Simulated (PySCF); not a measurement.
**Geometry relaxation of C5H12O3Si**

C5H12O3Si (vinyltrimethoxysilane), computed with PBE0-D3(BJ)/ma-def2-SVP geometry optimisation, gas phase (PySCF 2.14.0).

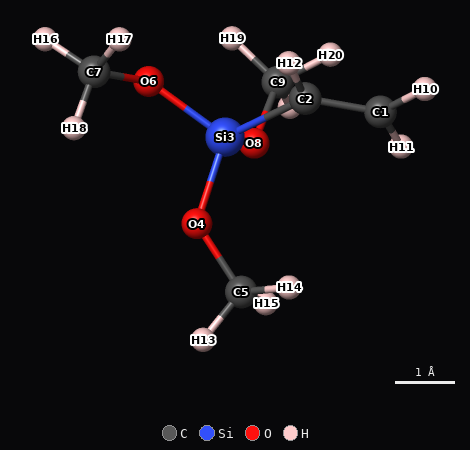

*The structure as given in the input (ball-and-stick view, seen at a tilt; atoms are numbered from 1 in the order of the input).*

### Results in brief

| quantity | value |
| --- | --- |
| outcome | converged |
| total energy | −712.020662 hartree |
| dipole moment | 1.56 D |
| point group | C1 |
| hardware | 1 CPU thread, shared host |
| wall time | 3.1 min |
| peak memory | 1.1 GiB |

### Input
```
{"job": {"xc": "PBE0", "basis": "ma-def2-SVP", "d3": "d3bj", "grid": 1, "kind": "geom"}, "charge": 0, "multiplicity": 1}
C      0.400106     0.129982     2.533082
C      0.095700    -0.659252     1.513190
Si    -0.073435    -0.072343    -0.283677
O      1.354287    -0.082710    -1.060295
C      2.488499     0.682932    -0.761056
O     -1.086707    -1.012573    -1.132978
C     -0.881575    -2.317875    -1.595208
O     -0.643877     1.446375    -0.354769
C     -1.888755     1.908281     0.090495
H      0.488079    -0.231839     3.546911
H      0.573666     1.185503     2.394654
H     -0.063947    -1.710922     1.725933
H      3.236076     0.479541    -1.528371
H      2.887342     0.410664     0.219364
H      2.244294     1.746109    -0.760285
H     -1.688212    -2.553041    -2.290317
H     -0.902212    -3.026914    -0.764307
H      0.077938    -2.399235    -2.106920
H     -2.697266     1.355193    -0.389501
H     -1.976048     1.791480     1.173405
H     -1.961794     2.964529    -0.170294
```

The first line tells a small driver script what to run in PySCF; the rest is the geometry in Å.

Launched with:
```bash
OMP_NUM_THREADS=1 python <driver script> task.json out
```

### What the program printed
```
step   0  E = -712.01607771  max force = 0.025764
step   1  E = -712.02009331  max force = 0.002592
step   2  E = -712.02025835  max force = 0.000745
step   3  E = -712.02041662  max force = 0.001247
step   4  E = -712.02053816  max force = 0.001335
step   5  E = -712.02062572  max force = 0.000686
step   6  E = -712.02065263  max force = 0.000158
step   7  E = -712.02066152  max force = 0.000212
optimisation converged
```

### Trajectory as extended XYZ (Å, eV, eV/Å), 8 frames, from step=0 to step=7
```
21
Properties=species:S:1:pos:R:3:forces:R:3 step=0 energy=-19374.94434
C     0.4001    0.1300    2.5331    0.0632   0.2517   0.1525
C     0.0957   -0.6593    1.5132   -0.2245  -0.0135  -1.3249
Si   -0.0734   -0.0723   -0.2837    0.1362  -0.3234   1.1864
O     1.3543   -0.0827   -1.0603    0.6405  -0.1647  -0.4089
C     2.4885    0.6829   -0.7611   -0.3808  -0.3177  -0.0748
O    -1.0867   -1.0126   -1.1330   -0.5736  -0.4141  -0.2937
C    -0.8816   -2.3179   -1.5952   -0.1111   0.4348   0.1754
O    -0.6439    1.4464   -0.3548   -0.0766   0.7948   0.0599
C    -1.8888    1.9083    0.0905    0.4318  -0.1402  -0.1033
H     0.4881   -0.2318    3.5469    0.0625  -0.2326   0.5357
H     0.5737    1.1855    2.3946    0.0816   0.6624  -0.0547
H    -0.0640   -1.7109    1.7259   -0.0759  -0.5033   0.0638
H     3.2361    0.4795   -1.5284    0.3084   0.0262  -0.1535
H     2.8873    0.4107    0.2194    0.2563  -0.0520   0.3240
H     2.2443    1.7461   -0.7603    0.0093   0.4372  -0.0324
H    -1.6882   -2.5530   -2.2903   -0.1845  -0.2042  -0.2161
H    -0.9022   -3.0269   -0.7643   -0.0342  -0.3677   0.2232
H     0.0779   -2.3992   -2.1069    0.3387  -0.1154  -0.2578
H    -2.6973    1.3552   -0.3895   -0.3814  -0.1211  -0.1758
H    -1.9761    1.7915    1.1734   -0.1358   0.0486   0.3910
H    -1.9618    2.9645   -0.1703   -0.1501   0.3141  -0.0159
21
Properties=species:S:1:pos:R:3:forces:R:3 step=1 energy=-19375.05361
C     0.3890    0.1520    2.4966    0.0008   0.0413   0.0237
C     0.0984   -0.6573    1.4690   -0.0037  -0.0532  -0.0054
Si   -0.0766   -0.0659   -0.2880    0.0137  -0.0434   0.0671
O     1.3743   -0.0992   -1.0808   -0.1333  -0.0235  -0.0197
C     2.5095    0.6529   -0.7542    0.0838   0.0798   0.0195
O    -1.1222   -1.0272   -1.1294    0.0279   0.1280   0.0240
C    -0.8992   -2.3277   -1.5985    0.0185  -0.0957  -0.0294
O    -0.6327    1.4900   -0.3101    0.0834  -0.0966  -0.0479
C    -1.8891    1.9307    0.1271   -0.1031   0.0423   0.0363
H     0.4965   -0.2193    3.5232    0.0075   0.0095  -0.0356
H     0.5309    1.2310    2.3589   -0.0234  -0.0182  -0.0017
H    -0.0314   -1.7273    1.6872    0.0177   0.0353  -0.0297
H     3.2933    0.4468   -1.5001   -0.0272  -0.0035   0.0279
H     2.9046    0.3880    0.2444   -0.0289  -0.0014  -0.0249
H     2.2947    1.7367   -0.7687    0.0096  -0.0431  -0.0032
H    -1.7084   -2.5930   -2.2972    0.0238   0.0155   0.0248
H    -0.9064   -3.0661   -0.7746    0.0055   0.0371  -0.0212
H     0.0634   -2.4102   -2.1334   -0.0329   0.0171   0.0191
H    -2.7093    1.3907   -0.3784    0.0379   0.0177   0.0072
H    -2.0103    1.8039    1.2190    0.0122  -0.0079  -0.0396
H    -1.9846    3.0027   -0.1076    0.0100  -0.0370   0.0085
21
Properties=species:S:1:pos:R:3:forces:R:3 step=2 energy=-19375.05810
C     0.3980    0.1565    2.4918   -0.0092  -0.0049  -0.0055
C     0.1232   -0.6617    1.4662   -0.0041  -0.0026   0.0382
Si   -0.0790   -0.0667   -0.2829    0.0225   0.0096  -0.0383
O     1.3599   -0.0993   -1.0958   -0.0132  -0.0017   0.0009
C     2.5051    0.6374   -0.7579   -0.0077   0.0128  -0.0055
O    -1.1360   -1.0126   -1.1250    0.0013   0.0117   0.0109
C    -0.9145   -2.3145   -1.5975    0.0095   0.0004   0.0018
O    -0.6289    1.4899   -0.3003   -0.0078  -0.0151   0.0186
C    -1.8885    1.9311    0.1348    0.0007  -0.0049  -0.0072
H     0.5263   -0.2121    3.5163    0.0091   0.0083  -0.0148
H     0.5054    1.2390    2.3523   -0.0206  -0.0150  -0.0016
H     0.0278   -1.7353    1.6796    0.0157   0.0094  -0.0045
H     3.2942    0.4129   -1.4911   -0.0028  -0.0078   0.0058
H     2.8800    0.3724    0.2473   -0.0090  -0.0011  -0.0007
H     2.3063    1.7229   -0.7830    0.0077  -0.0097  -0.0015
H    -1.7288   -2.5800   -2.2883   -0.0001   0.0048   0.0055
H    -0.9121   -3.0512   -0.7737    0.0031   0.0052  -0.0029
H     0.0431   -2.3914   -2.1402   -0.0089   0.0030   0.0020
H    -2.7045    1.4002   -0.3850    0.0089   0.0068   0.0002
H    -2.0165    1.7891    1.2228   -0.0011  -0.0053  -0.0054
H    -1.9770    3.0053   -0.0867    0.0059  -0.0038   0.0041
21
Properties=species:S:1:pos:R:3:forces:R:3 step=3 energy=-19375.06241
C     0.3948    0.1648    2.4890   -0.0122  -0.0306  -0.0151
C     0.1654   -0.6655    1.4620    0.0131   0.0387   0.0242
Si   -0.0768   -0.0622   -0.2775   -0.0021   0.0247  -0.0570
O     1.3420   -0.1023   -1.1227    0.0619   0.0086   0.0150
C     2.5075    0.5998   -0.7751   -0.0418  -0.0274  -0.0162
O    -1.1592   -0.9871   -1.1085   -0.0176  -0.0641  -0.0104
C    -0.9448   -2.2873   -1.5927   -0.0083   0.0527   0.0179
O    -0.6168    1.4963   -0.2717   -0.0489   0.0431   0.0410
C    -1.8828    1.9345    0.1504    0.0538  -0.0174  -0.0229
H     0.5584   -0.1976    3.5099    0.0035  -0.0013   0.0138
H     0.4274    1.2516    2.3510   -0.0079  -0.0008   0.0007
H     0.1450   -1.7442    1.6643    0.0100  -0.0167   0.0155
H     3.3026    0.3291   -1.4845    0.0156  -0.0076  -0.0108
H     2.8486    0.3445    0.2439    0.0079   0.0013   0.0132
H     2.3485    1.6899   -0.8283    0.0045   0.0166  -0.0043
H    -1.7743   -2.5513   -2.2644   -0.0157  -0.0059  -0.0093
H    -0.9198   -3.0262   -0.7724    0.0010  -0.0182   0.0098
H    -0.0005   -2.3562   -2.1576    0.0110  -0.0075  -0.0142
H    -2.6894    1.4261   -0.4034   -0.0146  -0.0029  -0.0092
H    -2.0347    1.7590    1.2298   -0.0114  -0.0038   0.0170
H    -1.9571    3.0151   -0.0389   -0.0017   0.0187   0.0012
21
Properties=species:S:1:pos:R:3:forces:R:3 step=4 energy=-19375.06572
C     0.3937    0.1627    2.4970   -0.0022  -0.0222  -0.0108
C     0.2210   -0.6680    1.4596   -0.0056   0.0380   0.0094
Si   -0.0720   -0.0536   -0.2683    0.0122   0.0160  -0.0428
O     1.3267   -0.1012   -1.1461    0.0686   0.0137   0.0099
C     2.5155    0.5654   -0.8070   -0.0470  -0.0307  -0.0107
O    -1.1811   -0.9634   -1.0811   -0.0141  -0.0657  -0.0082
C    -0.9837   -2.2603   -1.5811   -0.0073   0.0457   0.0159
O    -0.6069    1.5059   -0.2343   -0.0498   0.0460   0.0363
C    -1.8813    1.9411    0.1645    0.0496  -0.0166  -0.0187
H     0.5908   -0.1985    3.5122   -0.0004  -0.0081   0.0174
H     0.3451    1.2501    2.3709   -0.0012   0.0066   0.0063
H     0.2830   -1.7481    1.6452    0.0056  -0.0176   0.0128
H     3.3083    0.2379   -1.4948    0.0154  -0.0060  -0.0141
H     2.8329    0.3343    0.2253    0.0126   0.0026   0.0121
H     2.4009    1.6583   -0.9006    0.0022   0.0166  -0.0069
H    -1.8347   -2.5189   -2.2275   -0.0166  -0.0054  -0.0092
H    -0.9327   -3.0052   -0.7674   -0.0005  -0.0172   0.0086
H    -0.0582   -2.3255   -2.1767    0.0094  -0.0085  -0.0141
H    -2.6744    1.4607   -0.4318   -0.0151  -0.0037  -0.0098
H    -2.0689    1.7282    1.2315   -0.0127  -0.0027   0.0167
H    -1.9397    3.0287    0.0131   -0.0032   0.0192  -0.0002
21
Properties=species:S:1:pos:R:3:forces:R:3 step=5 energy=-19375.06810
C     0.3811    0.1552    2.5174    0.0023  -0.0044  -0.0026
C     0.2613   -0.6653    1.4649    0.0097   0.0152  -0.0099
Si   -0.0592   -0.0442   -0.2566   -0.0136   0.0086  -0.0060
O     1.3242   -0.0972   -1.1580    0.0321   0.0042   0.0066
C     2.5311    0.5464   -0.8428   -0.0187  -0.0124   0.0018
O    -1.1873   -0.9482   -1.0511   -0.0003  -0.0353  -0.0066
C    -1.0131   -2.2422   -1.5646   -0.0024   0.0226   0.0067
O    -0.5975    1.5142   -0.2022   -0.0160   0.0201   0.0106
C    -1.8823    1.9443    0.1649    0.0212  -0.0072  -0.0048
H     0.5938   -0.2116    3.5277   -0.0064  -0.0083   0.0080
H     0.2716    1.2400    2.4090    0.0036   0.0083   0.0064
H     0.3855   -1.7433    1.6339   -0.0006  -0.0088   0.0046
H     3.3150    0.1703   -1.5166    0.0046  -0.0011  -0.0065
H     2.8424    0.3468    0.1982    0.0078   0.0019   0.0051
H     2.4484    1.6381   -0.9780   -0.0018   0.0061  -0.0056
H    -1.8865   -2.4929   -2.1843   -0.0074  -0.0022  -0.0027
H    -0.9393   -2.9933   -0.7578   -0.0004  -0.0070   0.0038
H    -0.1080   -2.3093   -2.1912    0.0026  -0.0048  -0.0067
H    -2.6567    1.4880   -0.4738   -0.0059  -0.0022  -0.0064
H    -2.1099    1.6987    1.2174   -0.0079  -0.0014   0.0056
H    -1.9297    3.0369    0.0473   -0.0026   0.0081  -0.0014
21
Properties=species:S:1:pos:R:3:forces:R:3 step=6 energy=-19375.06883
C     0.3822    0.1502    2.5301    0.0036   0.0028   0.0025
C     0.2787   -0.6620    1.4695   -0.0075   0.0003  -0.0059
Si   -0.0534   -0.0401   -0.2500    0.0063  -0.0024   0.0081
O     1.3277   -0.0928   -1.1556   -0.0027  -0.0012  -0.0042
C     2.5364    0.5521   -0.8541    0.0020   0.0001   0.0037
O    -1.1836   -0.9488   -1.0368    0.0050   0.0020   0.0031
C    -1.0194   -2.2422   -1.5524   -0.0007  -0.0053  -0.0036
O    -0.5982    1.5164   -0.1931    0.0059  -0.0052  -0.0032
C    -1.8904    1.9412    0.1518   -0.0048   0.0033   0.0060
H     0.5950   -0.2246    3.5377   -0.0021  -0.0020  -0.0008
H     0.2584    1.2346    2.4327   -0.0012   0.0036   0.0023
H     0.4174   -1.7396    1.6317   -0.0010   0.0006  -0.0028
H     3.3175    0.1638   -1.5248   -0.0017   0.0021   0.0002
H     2.8517    0.3683    0.1889    0.0008   0.0016   0.0000
H     2.4562    1.6419   -1.0065   -0.0021   0.0000  -0.0016
H    -1.9026   -2.4910   -2.1597    0.0014  -0.0002   0.0021
H    -0.9361   -2.9944   -0.7472    0.0007   0.0020  -0.0001
H    -0.1237   -2.3122   -2.1925   -0.0017   0.0005   0.0005
H    -2.6517    1.4905   -0.5068    0.0027  -0.0005  -0.0026
H    -2.1399    1.6854    1.1972   -0.0021  -0.0002  -0.0024
H    -1.9370    3.0353    0.0441   -0.0010  -0.0017  -0.0014
21
Properties=species:S:1:pos:R:3:forces:R:3 step=7 energy=-19375.06907
C     0.3686    0.1523    2.5380   -0.0016   0.0043   0.0016
C     0.2719   -0.6587    1.4759    0.0087  -0.0087  -0.0037
Si   -0.0478   -0.0413   -0.2472   -0.0085   0.0005   0.0109
O     1.3370   -0.0935   -1.1471   -0.0102  -0.0052   0.0014
C     2.5406    0.5624   -0.8499    0.0084   0.0032   0.0037
O    -1.1734   -0.9550   -1.0349    0.0048   0.0107  -0.0004
C    -1.0102   -2.2494   -1.5476    0.0005  -0.0071  -0.0047
O    -0.5960    1.5145   -0.1969    0.0091  -0.0075  -0.0095
C    -1.8927    1.9366    0.1340   -0.0082   0.0018   0.0045
H     0.5730   -0.2248    3.5466   -0.0020   0.0014  -0.0026
H     0.2464    1.2371    2.4420   -0.0001  -0.0012  -0.0016
H     0.4085   -1.7366    1.6390   -0.0010   0.0032  -0.0014
H     3.3237    0.1779   -1.5205   -0.0027   0.0023   0.0026
H     2.8593    0.3851    0.1932   -0.0018   0.0019  -0.0017
H     2.4514    1.6509   -1.0066   -0.0024  -0.0017   0.0006
H    -1.8963   -2.5009   -2.1496    0.0032  -0.0004   0.0025
H    -0.9216   -2.9994   -0.7410    0.0015   0.0030  -0.0003
H    -0.1178   -2.3201   -2.1924   -0.0020   0.0015   0.0024
H    -2.6456    1.4850   -0.5335    0.0038   0.0008  -0.0003
H    -2.1536    1.6792    1.1763   -0.0003   0.0002  -0.0032
H    -1.9404    3.0307    0.0268    0.0006  -0.0029  -0.0009
```

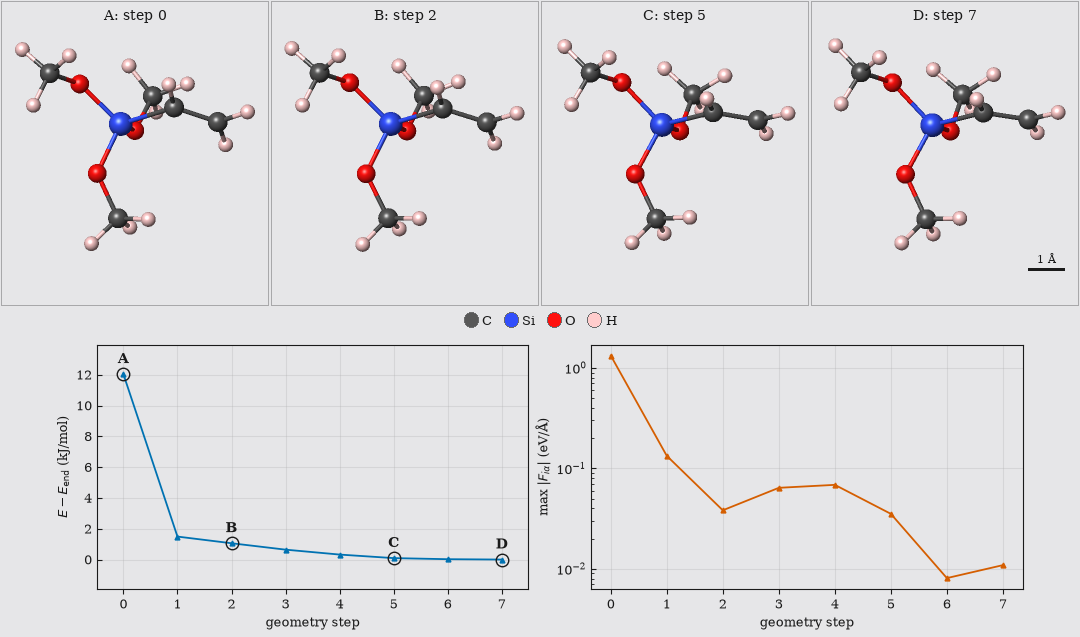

*Frames of the relaxation (ball-and-stick view, seen at a tilt) above the curves, on which the letters mark them (steps are counted from 0).*

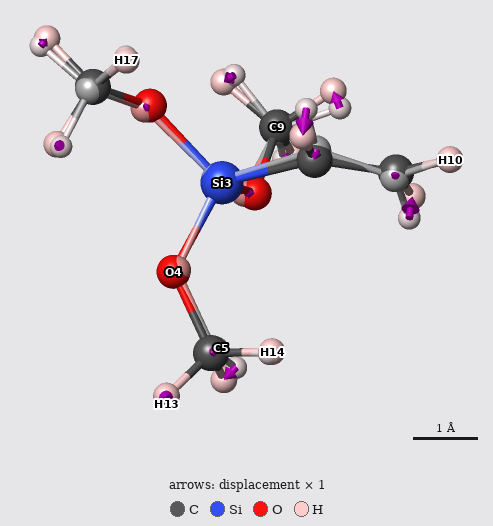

*Start (faint) and end (solid) with the displacements as pink arrows, at true length (ball-and-stick view, seen at a tilt). The two geometries are laid on each other by the best rigid fit.*

Over 7 geometry steps the energy falls by 12.0 kJ/mol. The largest force component goes from 1.3 to 0.011 eV/Å. The atom that moves furthest after the best rigid fit is H12 (0.48 Å). Largest moves by element: H 0.48 Å, C 0.16 Å, O 0.16 Å, Si 0.06 Å. Among the contacts that change: C2–Si3 1.898 → 1.858 Å, Si3–O6 1.622 → 1.650 Å, Si3–O4 1.625 → 1.652 Å, C1–H10 1.080 → 1.096 Å. (Atoms are counted from 1 in the order of the input.)

Hardware: one thread of Intel Xeon Platinum 8488C. The machine was shared with other jobs.
